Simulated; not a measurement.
**Cl2H2Si···H2O···NH3: density, localisation and related maps**

Input

```
crystal:
  periodic: [false, false, false]
  atoms:
    - { symbol: Si, position_ang: [-1.211014, 1.348893, 0.787856] }
    - { symbol: H, position_ang: [-0.712454, 0.014245, 1.035905] }
    - { symbol: Cl, position_ang: [-2.006354, 1.413135, -1.131548] }
    - { symbol: Cl, position_ang: [-2.73406, 1.674905, 2.164157] }
    - { symbol: H, position_ang: [-0.224813, 2.440434, 0.952911] }
    - { symbol: H, position_ang: [1.287108, -0.230152, -0.806205] }
    - { symbol: O, position_ang: [1.384726, 0.739181, -0.725802] }
    - { symbol: H, position_ang: [0.092957, -1.577212, 0.315034] }
    - { symbol: "N", position_ang: [0.662034, -2.337665, -0.062931] }
    - { symbol: H, position_ang: [1.258809, 1.067, -1.634302] }
    - { symbol: H, position_ang: [1.641105, -2.185102, 0.183517] }
    - { symbol: H, position_ang: [0.561955, -2.367762, -1.078591] }
basis:
  gaussian: { orbitals: def2-mTZVP }
hamiltonian:
  xc: pbe
relax:
  f_tol: 0.03
  max_steps: 50
output:
  orbitals: {}
```

Launched as:

```sh
dft run input.yaml --threads 4 --pin off --max-ram 5120MiB --backend cpu --events-out ev --progress --plain --runs-dir out
```

The fields are those of the run's last geometry, not of the input's.

Computed with an electronic-structure code, RKS PBE/def2-mTZVP.

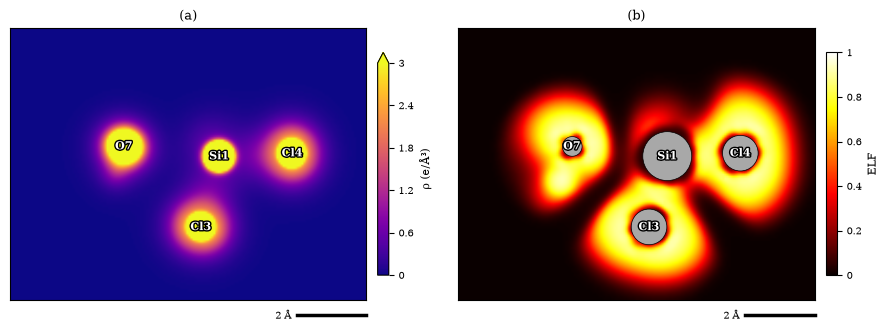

Figure 1. (a) total electron density; (b) ELF on the plane of atoms Cl3, Si1 and Cl4. Grey discs cover the atomic cores in the ELF map.

> Interpret the plot.

- Atoms in the plane: Si, Cl and O.
- Si1···O7 (2.73 Å): the density falls to about 0.13 e/Å³ on the way; the ELF is about 0.10 at the midpoint.
- Si–Cl (2.09 Å): ρ is about 0.83 e/Å³ halfway; the ELF peaks at about 0.90 between the atoms; a polar covalent bond.
- The ELF also peaks beside Cl3, Cl4 and O7, away from the bonds: lone-pair regions.

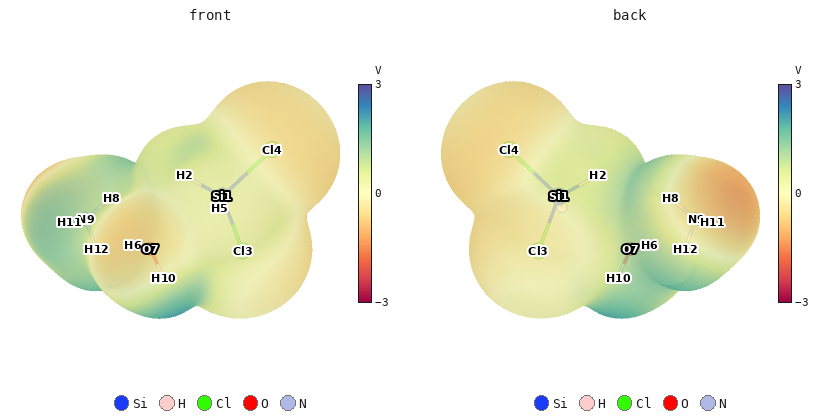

Figure 2. The molecular electrostatic potential painted on the density surface at 0.001 e/bohr³, seen from the front and from behind; the colour scale runs from red (negative) to blue (positive).

> Which sites attract a positive test charge, and which a negative one?

A positive charge is drawn to the negative regions and a negative charge to the positive ones. The most negative region (about −1.3 V) lies over N9, the most positive (about +2.0 V) over H10. N9 is a likely acceptor of a hydrogen bond.

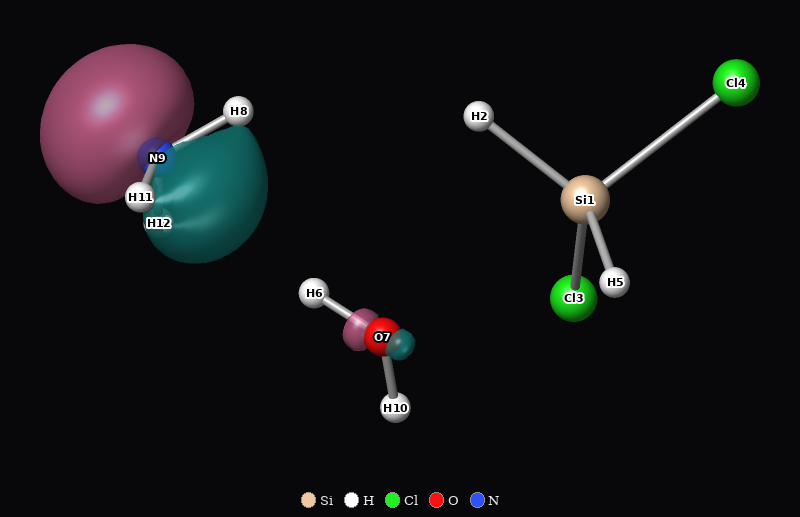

Figure 3. The HOMO at ±0.2 Å⁻³ᐟ² (teal and pink are the two phases), seen across its widest extent.

> Where does this orbital lie, and at what energy?

It lies mainly on N9 (about 80 %); largely a lone pair of N9. Its energy is −6.61 eV.

Run time: the PBE/def2-mTZVP relaxation behind this (12 atoms in its input) took 37 s (wall time) on 4 threads of Arm Neoverse N1, with a peak memory of 0.18 GiB. The host was shared, and the program was a development build.
